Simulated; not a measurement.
# Electroresistance of NbB2/GaN/NbC, part 2 of 7

Wanted: the change of resistance of NbB2/GaN/NbC with the barrier's polarity. The lower electrode is NbB2 AlB2(0001), the upper one NbC rock salt(111); the barrier is GaN zinc blende(111) (whole bilayers). In the first transport cell, after relaxation, the nearest pair of electrode and barrier is Nb–N at 2.09 Å, along the normal, at the lower face and Nb–Ga at 3.07 Å, at a slant, at the upper one. All share a net of side 3.11 Å, which strains the lower electrode by +0.0 %, the upper one by -2.3 % and the barrier by -3.3 %, against typed lattice constants near PBE's. The first steps treat the bulk electrodes alone.

PBE DFT, plane waves, PAW files (the session's first sound run).

So far: The structure; Layer spacing of the electrode, 3 atoms, electrode NbB2 AlB2(0001).

## (3) The strained electrode, 6 atoms, electrode NbC rock salt(111)

System of this step: NbC. It takes space group R-3m (No. 166, trigonal). Conventional cell: a = 3.110 Å, b = 3.110 Å, c = 7.918 Å, α = 90.00°, β = 90.00°, γ = 120.00°. Nb has 6 C at 2.23 Å nearest. Nearest to C lie 6 Nb at 2.23 Å. Farther neighbours are not listed.

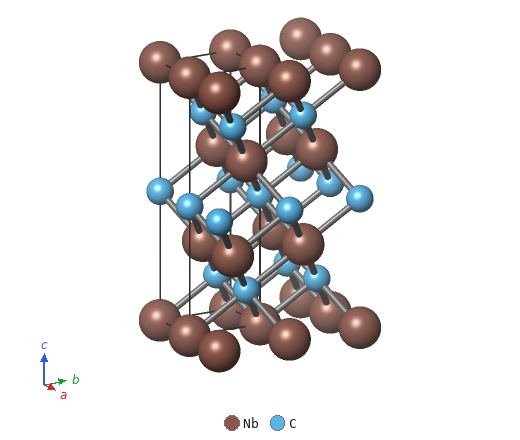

The cell of this step (niobium brown, carbon blue). Bonds to atoms that aren't drawn are left out. 2×2×1 cells are drawn. Some periodic images of atoms are drawn too.

The electrode is held to the junction's net and relaxed along the normal; its spacing is used for the ideal lead layers.

File input.yaml:

```yaml
crystal:
  lattice:
    - [3.11, 0.0, 0.0]
    - [-1.555, 2.6933390058, 0.0]
    - [0.0, 0.0, 7.9176495079]
  atoms:
    - { symbol: Nb, position: [0.0, 0.0, 0.0] }
    - { symbol: C, position: [0.3333333333, 0.6666666667, 0.1666666667] }
    - { symbol: Nb, position: [0.6666666667, 0.3333333333, 0.3333333333] }
    - { symbol: C, position: [0.0, 0.0, 0.5] }
    - { symbol: Nb, position: [0.3333333333, 0.6666666667, 0.6666666667] }
    - { symbol: C, position: [0.6666666667, 0.3333333333, 0.8333333333] }
kpoints:
  mp_grid: { grid: [12, 12, 4] }
scf:
  occupations: { method: fermi_dirac, width: 0.1 }
  max_iter: 150
hamiltonian:
  xc: pbe
relax:
  f_tol: 0.01
  max_steps: 40
  cell: { fix: [a, b, angles] }
```

On the command line:

```console
dft run input.yaml --threads 4 --pin off --max-ram 12288MiB --backend cpu --events-out ev --progress --plain --runs-dir out
```

Numbers of over 12 decimals in the logs are rounded to 6 here.

The program printed:

```text
[...]
Crystal: 6 atoms, lattice volume = 66.320 Å³
Basis set: ecut = 420 eV, 1275 PW (Γ), exchange–correlation on 48×48×108 points (8 copies of the dense FFT grid, shifted against one another)
Bands: 32, of which v1, the nominal top of the filled ones, is band 26 counted from 1 (25 counted from 0)
Symmetry: 36 space group operations
[...]
k-points: 69 of 576
[...]
SCF iter   1: F=—  HF=-14412.884738 eV  |F-HF|=—  |Δ(HF+E_count)|=         —  Δρ=3.99e-3  dr2=1.30e-2  ethr=1.77e-3  ⟨swp⟩=5.0  Hψ=8866  notcnv=0
[...]
SCF iter   6: F=-14412.881362 eV  HF=-14412.881362 eV  |F-HF|=1.02e-9  |Δ(HF+E_count)|=   1.44e-8  Δρ=2.07e-6  dr2=2.84e-9  ethr=8.33e-11  ⟨swp⟩=1.8  Hψ=6673  notcnv=0
SCF 1 converged in 6 iterations: F = -14412.881362 eV  dr2 = 2.84e-9
[...]
relax step   1: F+E_penalty+E_count = -14412.88136200 eV  Δ(F+E_penalty+E_count) = +0.000e0 eV  max|allowed force component| = 2.778e-26 eV/Å  Δτ_max = 0.0000 Å  P = +6.447 GPa  Ω = 66.320 Å³  fix = [a, b, alpha, beta, gamma]  reactions: a +11.106, b +11.106 GPa  (6 SCF iters, dr2 threshold 1.00e-7 eV, accepted)
Crystal: 6 atoms, lattice volume = 65.683 Å³
[...]
SCF iter   5: F=-14412.882991 eV  HF=-14412.882991 eV  |F-HF|=7.60e-10  |Δ(HF+E_count)|=   1.08e-7  Δρ=5.18e-6  dr2=1.30e-8  ethr=1.18e-9  ⟨swp⟩=4.0  Hψ=6573  notcnv=0
SCF 2 converged in 5 iterations: F = -14412.882991 eV  dr2 = 1.30e-8
relax step   2: F+E_penalty+E_count = -14412.88299125 eV  Δ(F+E_penalty+E_count) = -1.629e-3 eV  max|allowed force component| = 7.231e-27 eV/Å  Δτ_max = 0.0000 Å  P = +9.646 GPa  Ω = 65.683 Å³  energy of the carried Pulay correction = +9.500e-4 eV  fix = [a, b, alpha, beta, gamma]  reactions: a +13.185, b +13.185 GPa  (5 SCF iters, dr2 threshold 6.00e-7 eV, accepted)
Crystal: 6 atoms, lattice volume = 65.984 Å³
[...]
SCF iter   4: F=-14412.884916 eV  HF=-14412.884916 eV  |F-HF|=1.00e-8  |Δ(HF+E_count)|=   5.64e-7  Δρ=1.77e-5  dr2=1.27e-7  ethr=1.18e-9  ⟨swp⟩=2.9  Hψ=8984  notcnv=0
SCF 3 converged in 4 iterations: F = -14412.884916 eV  dr2 = 1.27e-7
relax step   3: F+E_penalty+E_count = -14412.88491618 eV  Δ(F+E_penalty+E_count) = -1.925e-3 eV  max|allowed force component| = 4.769e-26 eV/Å  Δτ_max = 0.0000 Å  P = +8.116 GPa  Ω = 65.984 Å³  energy of the carried Pulay correction = +5.004e-4 eV  fix = [a, b, alpha, beta, gamma]  reactions: a +12.187, b +12.187 GPa  (4 SCF iters, dr2 threshold 6.00e-7 eV, accepted)
[...]
SCF iter   5: F=-14412.884473 eV  HF=-14412.884473 eV  |F-HF|=0.00e0  |Δ(HF+E_count)|=  1.13e-10  Δρ=9.00e-8  dr2=3.06e-12  ethr=1.00e-12  ⟨swp⟩=4.0  Hψ=6770  notcnv=0
SCF 4 converged in 5 iterations: F = -14412.884473 eV  dr2 = 3.06e-12
relax step   4: F+E_penalty+E_count = -14412.88447297 eV  Δ(F+E_penalty+E_count) = +4.432e-4 eV  max|allowed force component| = 1.286e-26 eV/Å  Δτ_max = 0.0000 Å  P = +8.108 GPa  Ω = 65.984 Å³  fix = [a, b, alpha, beta, gamma]  reactions: a +12.183, b +12.183 GPa  stress off target by 4.34e-2 GPa on what of the cell is left free  SCF on the basis re-selected at this cell (its energy is not comparable with the rows above)  (5 SCF iters)
basis re-selected at this cell: Δ(F+E_penalty+E_count) = +4.432e-4 eV, ΔP = -0.008 GPa vs the last step (what re-selecting the basis moved, of the pressure what is left beyond the Pulay correction that the steps carried, after the strain that the cell walked since its last selection, with what the two solves' SCF thresholds leave and, on support functions, any second-order correction that the steps lacked; it is no m [...]
SCF converged after 5 iterations
Free energy (F): -14412.884473 eV
[...]
Internal energy: -14412.809089 eV  (E = F + TS)
E sigma→0 (E₀):  -14412.846781 eV
Entropy (-TS):   -0.075384 eV (-12.564 meV/atom)
Fermi energy:    19.116973 eV
[...]
--- Stress (GPa, compression-positive) ---
       12.183192       0.000000       0.000000
        0.000000      12.183192      -0.000000
        0.000000      -0.000000      -0.043429
  P = ⅓ Tr σ = 8.1077 GPa (81.077 kbar)
--- Relaxed structure (3 steps of the walk, 3 accepted, 1 SCFs on fresh bases) ---
[...]
cell:  # Å, volume = 65.9841 Å³
    - [3.110000, 0, 0]
    - [-1.555000, 2.693339, 0]
    - [0, 0, 7.877495]
  atoms:
    - { symbol: Nb, position: [0, 0, 0] }
    - { symbol: C, position: [0.333333, 0.666667, 0.166667] }
    - { symbol: Nb, position: [0.666667, 0.333333, 0.333333] }
    - { symbol: C, position: [0, 0, 0.500000] }
    - { symbol: Nb, position: [0.333333, 0.666667, 0.666667] }
    - { symbol: C, position: [0.666667, 0.333333, 0.833333] }
```

It took 3.2 s on 4 threads of Intel Xeon 6975P-C (Granite Rapids), shared host; peak memory 0.52 GiB; 12 s of CPU time.

The steps of the relaxation:

```
step  energy less that of the first step (eV)  largest force component (eV/Å)  pressure (GPa)  volume (Å³)
   1                                   0.0000                          0.0000            6.45        66.32
   2                                  -0.0016                          0.0000            9.65        65.68
   3                                  -0.0036                          0.0000            8.12        65.98
  4*                                  -0.0031                          0.0000            8.11        65.98
```

Relaxation steps marked * repeat the geometry before them on a plane-wave basis chosen anew for their cell, so energy and pressure can jump there.

Forces are held to the 36 operations that the run works with; a distortion that breaks them can't arise in this run.

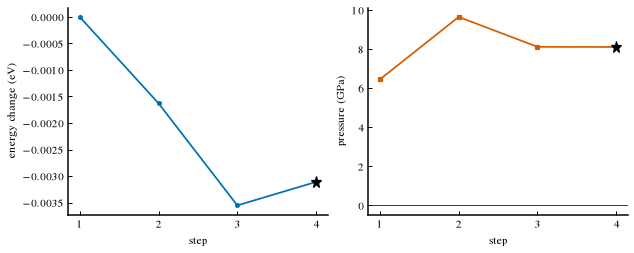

Energy and pressure along the relaxation. Stars mark steps on a basis chosen anew.

```
conventional cell, symmetrised  before  after  change
                         a (Å)   3.110  3.110  +0.0 %
                         b (Å)   3.110  3.110  +0.0 %
                         c (Å)   7.918  7.877  -0.5 %
              volume (Å³/atom)   11.05  11.00  -0.5 %
```

Final coordinates:

```xyz
6
Lattice="3.1100 0.0000 0.0000 -1.5550 2.6933 0.0000 0.0000 0.0000 7.8775" Properties=species:S:1:pos:R:3 pbc="T T T"
Nb    0.0000    0.0000    0.0000
C     0.0000    1.7956    1.3129
Nb    1.5550    0.8978    2.6258
C     0.0000    0.0000    3.9387
Nb    0.0000    1.7956    5.2517
C     1.5550    0.8978    6.5646
```

Numbers from this step:

| Item | Value |
| --- | --- |
| free energy | -14412.8845 eV |
| Fermi energy | 19.12 eV |
| pressure | 8.108 GPa |

[end of part 2 of 7]

[Logs are printed without paths, hosts, clocks, repeated set-up lines and the standing remarks that a program may print on its own settings, such as how far it seeks lower states.]

[Hosts, paths, dates, database ids (printed as entryN), source tags and the programs' standing remarks are cut or masked in the printed files.]
